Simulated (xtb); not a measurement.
**Geometry relaxation of C$_{3}$H$_{10}$Si (part 2 of 2)**

The same run, continued: C$_{3}$H$_{10}$Si, SMILES C[SiH](C)C; GFN-FF (xtb 6.7.1 later snapshot).  The settings are looser than a standard set-up, so the numbers are not reference values.

Geometry of the input (Å):
```
C  -0.9896  1.0252  -1.0502
Si -0.3932  -0.0108  0.4064
C  1.1985  0.7345  1.0388
C  -0.0907  -1.7320  -0.2349
H  -1.9562  0.6747  -1.5096
H  -1.0738  2.0140  -0.5564
H  -0.1905  1.1592  -1.8322
H  -1.3757  -0.0593  1.3158
H  2.0419  0.7592  0.3392
H  1.5798  -0.0241  1.8655
H  1.0837  1.6242  1.4206
H  -0.9969  -2.1822  -0.6629
H  0.6841  -1.7773  -1.1107
H  0.3529  -2.4030  0.5862
```

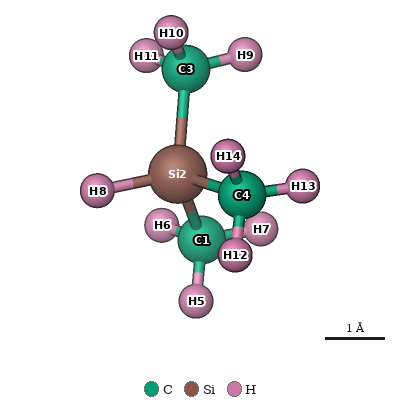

Fig. 1: The geometry at step 3 of the log (ball-and-stick view, seen at an oblique angle; atoms are numbered from 1 in the order of the input).

Output, continued
```
 ANCopt (total)                0 d,  0 h,  0 min,  0.002 sec
 optimizer setup                ...        0 min,  0.000 sec (  2.750%)
 model hessian                  ...        0 min,  0.000 sec (  6.544%)
 ANC generation                 ...        0 min,  0.000 sec ( 16.891%)
 coordinate transformation      ...        0 min,  0.000 sec (  1.404%)
 single point calculation       ...        0 min,  0.000 sec ( 27.006%)
 optimization log               ...        0 min,  0.000 sec ( 13.650%)
 hessian update                 ...        0 min,  0.000 sec (  1.291%)
 rational function              ...        0 min,  0.000 sec ( 20.128%)

================
 final structure:
================
14
 xtb: 6.7.1
C           -0.97205432328572        1.07431447372254       -1.04116989372233
Si          -0.33178402871039       -0.02894400381084        0.32999853070347
C            1.23715773922521        0.67011238876324        1.07830101133551
C           -0.06301348925478       -1.78121344121562       -0.27545548070534
H           -1.89950218942576        0.68581374905107       -1.45569897342862
H           -1.14992639355196        2.07585081981169       -0.65355413322073
H           -0.23503045302728        1.13487269779843       -1.83872637202495
H           -1.35891071542701       -0.07233175917020        1.37898097313769
H            2.01820223025236        0.72869177446061        0.32438724588676
H            1.58147763997691        0.03444128735217        1.89145927402966
H            1.06563243960332        1.67287624296046        1.46994346435891
H           -0.99177900860986       -2.20126422321870       -0.65314716077739
H            0.67431961612148       -1.78202290775557       -1.07540388232243
H            0.29960093611350       -2.40881709874928        0.53564539674981

 Bond Distances (Angstroems)
 ---------------------------
C1-Si2=1.8728        C1-H5=1.0876         C1-H6=1.0886         C1-H7=1.0876         Si2-C1=1.8728        Si2-C3=1.8736
Si2-C4=1.8733        Si2-H8=1.4688        C3-Si2=1.8736        C3-H9=1.0871         C3-H10=1.0881        C3-H11=1.0901
C4-Si2=1.8733        C4-H12=1.0871        C4-H13=1.0879        C4-H14=1.0878        H5-C1=1.0876         H6-C1=1.0886
H7-C1=1.0876         H8-Si2=1.4688        H9-C3=1.0871         H10-C3=1.0881        H11-C3=1.0901        H12-C4=1.0871
H13-C4=1.0879        H14-C4=1.0878
 C  H  Rav=1.0880 sigma=0.0009  Rmin=1.0871  Rmax=1.0901     9
 Si H  Rav=1.4688 sigma=0.0000  Rmin=1.4688  Rmax=1.4688     1
 Si C  Rav=1.8732 sigma=0.0003  Rmin=1.8728  Rmax=1.8736     3

 selected bond angles (degree)
 --------------------
H5-C1-Si2=111.11               H6-C1-Si2=109.70               H6-C1-H5=108.97                H7-C1-Si2=109.76
H7-C1-H5=108.56                H7-C1-H6=108.70                C3-Si2-C1=111.03               C4-Si2-C1=111.31
C4-Si2-C3=110.97               H8-Si2-C1=107.53               H8-Si2-C3=108.14               H8-Si2-C4=107.67
H9-C3-Si2=110.17               H10-C3-Si2=110.21              H10-C3-H9=108.81               H11-C3-Si2=110.79
H11-C3-H9=108.22               H11-C3-H10=108.58              H12-C4-Si2=110.56              H13-C4-Si2=109.61
H13-C4-H12=108.86              H14-C4-Si2=110.27              H14-C4-H12=108.72              H14-C4-H13=108.78

 selected dihedral angles (degree)
 ---------------------------------
C3-Si2-C1-H5=181.76           C3-Si2-C1-H6=302.31           C3-Si2-C1-H7= 61.68           C4-Si2-C1-H5= 57.59
C4-Si2-C1-H6=178.14           C4-Si2-C1-H7=297.51           H8-Si2-C1-H5=299.88           H8-Si2-C1-H6= 60.43
H8-Si2-C1-H7=179.81           H9-C3-Si2-C1=298.47           H9-C3-Si2-C4= 62.83           H9-C3-Si2-H8=180.72
H10-C3-Si2-C1=178.38          H10-C3-Si2-C4=302.75          H10-C3-Si2-H8= 60.63          H11-C3-Si2-C1= 58.18
H11-C3-Si2-C4=182.55          H11-C3-Si2-H8=300.43          H12-C4-Si2-C1=300.79          H12-C4-Si2-C3=176.58
H12-C4-Si2-H8= 58.41          H13-C4-Si2-C1= 60.80          H13-C4-Si2-C3=296.59          H13-C4-Si2-H8=178.42
H14-C4-Si2-C1=180.53          H14-C4-Si2-C3= 56.32          H14-C4-Si2-H8=298.15
           -------------------------------------------------
          |                Final Singlepoint                |
           -------------------------------------------------
         :::::::::::::::::::::::::::::::::::::::::::::::::::::
         ::                     SUMMARY                     ::
         :::::::::::::::::::::::::::::::::::::::::::::::::::::
         :: total energy              -1.838379014666 Eh    ::
         :: gradient norm              0.004096230445 Eh/a0 ::
         ::.................................................::
         :: bond energy               -1.914577234670 Eh    ::
         :: angle energy               0.010467195951 Eh    ::
         :: torsion energy             0.000006416603 Eh    ::
         :: repulsion energy           0.076980200431 Eh    ::
         :: electrostat energy        -0.004542968714 Eh    ::
         :: dispersion energy         -0.006596145046 Eh    ::
         :: HB energy                  0.000000000000 Eh    ::
         :: XB energy                  0.000000000000 Eh    ::
         :: bonded atm energy         -0.000116479220 Eh    ::
         :: external energy            0.000000000000 Eh    ::
         :: add. restraining           0.000000000000 Eh    ::
         :: total charge               0.000000000000 e     ::
         :::::::::::::::::::::::::::::::::::::::::::::::::::::

           -------------------------------------------------
          |                Property Printout                |
           -------------------------------------------------

molecular dipole:
                 x           y           z       tot (Debye)
 q only:        0.012       0.001      -0.012       0.044
           -------------------------------------------------
          |                Geometry Summary                 |
           -------------------------------------------------

      molecular mass/u    :       74.1971139
   center of mass at/Å    :       -0.0928197      -0.0187026       0.0852999
  moments of inertia/u·Å² :        0.9440839E+02   0.9472750E+02   0.1614285E+03
rotational constants/cm⁻¹ :        0.1785608E+00   0.1779592E+00   0.1044279E+00

 * 13 selected distances

     #   Z          #   Z                                           value/Å
     1   6          2  14                                         1.8727597
     2  14          3   6                                         1.8735569 (max)
     2  14          4   6                                         1.8733022
     1   6          5   1                                         1.0876244
     1   6          6   1                                         1.0885586
     1   6          7   1                                         1.0876433
     2  14          8   1                                         1.4687533
     3   6          9   1                                         1.0871284
     3   6         10   1                                         1.0880535
     3   6         11   1                                         1.0901102
     4   6         12   1                                         1.0870599 (min)
     4   6         13   1                                         1.0879239
     4   6         14   1                                         1.0877777

 * 3 distinct bonds (by element types)

   Z      Z             #   av. dist./Å        max./Å        min./Å
   1 H    6 C           9     1.0879867     1.0901102     1.0870599
   1 H   14 Si          1     1.4687533     1.4687533     1.4687533
   6 C   14 Si          3     1.8732062     1.8735569     1.8727597

optimized geometry written to: xtbopt.xyz

           -------------------------------------------------
          | TOTAL ENERGY               -1.838379014666 Eh   |
          | GRADIENT NORM               0.004096230445 Eh/α |
           -------------------------------------------------
########################################################################
[WARNING] Runtime exception occurred
-1- gfnff_setup: Could not read topology file.
########################################################################

------------------------------------------------------------------------
------------------------------------------------------------------------
 total:
 *  cpu-time:     0 d,  0 h,  0 min,  0.005 sec
 * ratio c/w:     0.991 speedup
 SCF:
 *  cpu-time:     0 d,  0 h,  0 min,  0.000 sec
 * ratio c/w:     0.998 speedup
 ANC optimizer:
 *  cpu-time:     0 d,  0 h,  0 min,  0.003 sec
 * ratio c/w:     0.982 speedup
```

File xtbopt.xyz
```
14
 energy: -1.838379014666 gnorm: 0.004096230445 xtb: 6.7.1
C           -0.97205432328572        1.07431447372254       -1.04116989372233
Si          -0.33178402871039       -0.02894400381084        0.32999853070347
C            1.23715773922521        0.67011238876324        1.07830101133551
C           -0.06301348925478       -1.78121344121562       -0.27545548070534
H           -1.89950218942576        0.68581374905107       -1.45569897342862
H           -1.14992639355196        2.07585081981169       -0.65355413322073
H           -0.23503045302728        1.13487269779843       -1.83872637202495
H           -1.35891071542701       -0.07233175917020        1.37898097313769
H            2.01820223025236        0.72869177446061        0.32438724588676
H            1.58147763997691        0.03444128735217        1.89145927402966
H            1.06563243960332        1.67287624296046        1.46994346435891
H           -0.99177900860986       -2.20126422321870       -0.65314716077739
H            0.67431961612148       -1.78202290775557       -1.07540388232243
H            0.29960093611350       -2.40881709874928        0.53564539674981
```

Standard error
```
normal termination of xtb
```

Trajectory as extended XYZ (Å, eV, eV/Å), 6 frames, from step=0 to step=5
```
14
Properties=species:S:1:pos:R:3 step=0 energy=-49.17451
C    -0.9896    1.0252   -1.0502
Si   -0.3932   -0.0108    0.4064
C     1.1985    0.7345    1.0388
C    -0.0907   -1.7320   -0.2349
H    -1.9562    0.6747   -1.5096
H    -1.0738    2.0140   -0.5564
H    -0.1905    1.1592   -1.8322
H    -1.3757   -0.0593    1.3158
H     2.0419    0.7592    0.3392
H     1.5798   -0.0241    1.8655
H     1.0837    1.6242    1.4206
H    -0.9969   -2.1822   -0.6629
H     0.6841   -1.7773   -1.1107
H     0.3529   -2.4030    0.5862
14
Properties=species:S:1:pos:R:3 step=1 energy=-49.84094
C    -0.9842    1.0362   -1.0516
Si   -0.3721   -0.0204    0.3759
C     1.2164    0.7043    1.0494
C    -0.0752   -1.7511   -0.2478
H    -1.9298    0.6856   -1.4958
H    -1.0895    2.0185   -0.5771
H    -0.2113    1.1533   -1.8268
H    -1.3845   -0.0655    1.3339
H     2.0423    0.7469    0.3373
H     1.5680    0.0015    1.8428
H     1.0810    1.6565    1.4524
H    -0.9866   -2.1919   -0.6552
H     0.6630   -1.7811   -1.0794
H     0.3370   -2.3904    0.5577
14
Properties=species:S:1:pos:R:3 step=2 energy=-49.99750
C    -0.9775    1.0523   -1.0499
Si   -0.3514   -0.0278    0.3473
C     1.2309    0.6808    1.0617
C    -0.0639   -1.7699   -0.2611
H    -1.9076    0.6944   -1.4823
H    -1.1137    2.0362   -0.6044
H    -0.2251    1.1460   -1.8269
H    -1.3843   -0.0699    1.3555
H     2.0343    0.7424    0.3294
H     1.5663    0.0209    1.8466
H     1.0744    1.6698    1.4704
H    -0.9850   -2.2024   -0.6450
H     0.6562   -1.7809   -1.0665
H     0.3207   -2.3895    0.5406
14
Properties=species:S:1:pos:R:3 step=3 energy=-50.01671
C    -0.9754    1.0624   -1.0465
Si   -0.3421   -0.0297    0.3372
C     1.2354    0.6742    1.0674
C    -0.0622   -1.7771   -0.2682
H    -1.9032    0.6940   -1.4725
H    -1.1296    2.0529   -0.6225
H    -0.2302    1.1419   -1.8316
H    -1.3766   -0.0720    1.3671
H     2.0290    0.7359    0.3259
H     1.5709    0.0276    1.8689
H     1.0710    1.6749    1.4688
H    -0.9877   -2.2046   -0.6459
H     0.6642   -1.7805   -1.0710
H     0.3110   -2.3975    0.5385
14
Properties=species:S:1:pos:R:3 step=4 energy=-50.02332
C    -0.9733    1.0712   -1.0426
Si   -0.3345   -0.0298    0.3311
C     1.2374    0.6705    1.0741
C    -0.0624   -1.7810   -0.2740
H    -1.9009    0.6897   -1.4614
H    -1.1443    2.0695   -0.6427
H    -0.2339    1.1372   -1.8368
H    -1.3656   -0.0730    1.3765
H     2.0223    0.7298    0.3242
H     1.5774    0.0332    1.8875
H     1.0677    1.6754    1.4677
H    -0.9905   -2.2034   -0.6505
H     0.6727   -1.7810   -1.0749
H     0.3023   -2.4060    0.5372
14
Properties=species:S:1:pos:R:3 step=5 energy=-50.02484
C    -0.9720    1.0743   -1.0412
Si   -0.3318   -0.0289    0.3300
C     1.2372    0.6701    1.0783
C    -0.0630   -1.7812   -0.2755
H    -1.8995    0.6858   -1.4557
H    -1.1499    2.0758   -0.6535
H    -0.2350    1.1349   -1.8387
H    -1.3589   -0.0723    1.3790
H     2.0182    0.7287    0.3244
H     1.5815    0.0344    1.8915
H     1.0656    1.6729    1.4699
H    -0.9918   -2.2013   -0.6532
H     0.6743   -1.7820   -1.0754
H     0.2996   -2.4088    0.5356
```

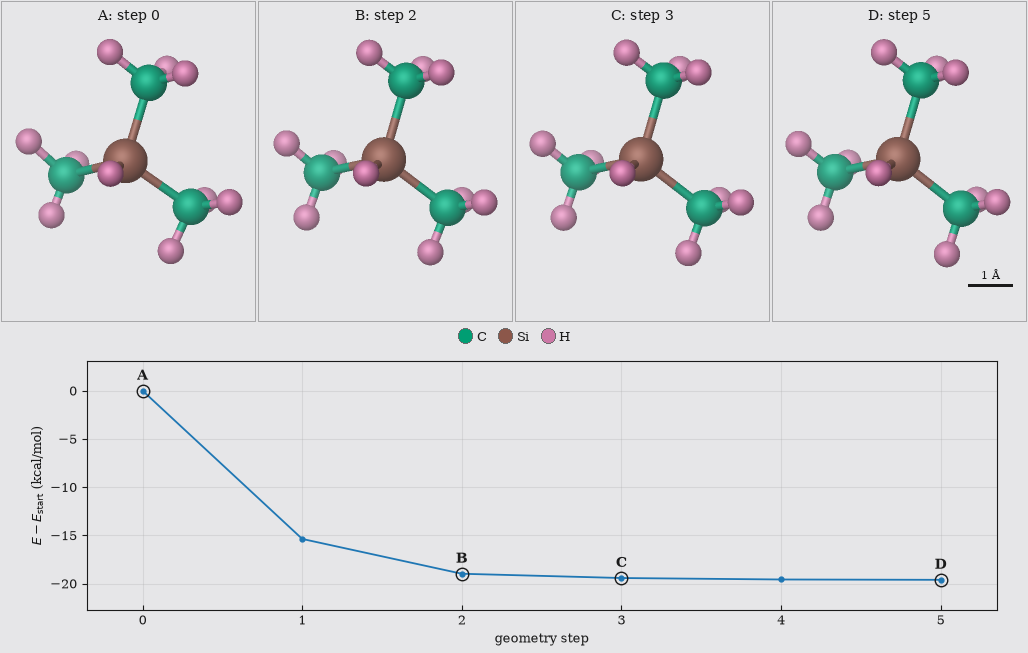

Fig. 2: Frames of the relaxation (ball-and-stick view, seen at a tilt) above the curves, on which the letters mark them (steps are counted from 0).

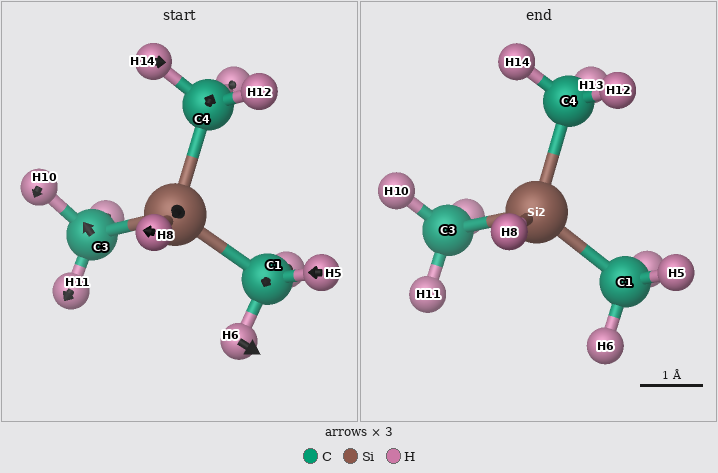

Fig. 3: Before (left) and after (right) the relaxation, at one scale (ball-and-stick view, seen at a tilt). The black arrows give the displacements, magnified 3 times. The energy falls by 19.6 kcal/mol in 5 geometry steps. The largest move after the best rigid fit is that of H6, 0.14 Å. By element the largest moves are H 0.14 Å, Si 0.10 Å, C 0.08 Å. Among the contacts that change: Si2–H8 1.340 → 1.469 Å, C3–H11 0.975 → 1.090 Å, C3–H10 1.185 → 1.088 Å, C4–H13 1.170 → 1.088 Å. Among the angles that change: Si2–C1–H6 99.8° → 109.7°, H9–C3–H10 102.2° → 108.8°, Si2–C3–H9 116.7° → 110.2°. (Atoms are counted from 1 in the order of the input.)

Results in brief

- outcome: converged
- total energy: −1.838379 hartree
- dispersion energy: −0.006596 hartree
- dipole moment: 0.04 D
- peak memory: 0.072 GiB

Settings noted for this run: method = gfn-ff; task = optimise; opt_level = sloppy; x = {}; partner = base. These settings are looser than, or depart from, a standard set-up, so the numbers are not reference values for this system.
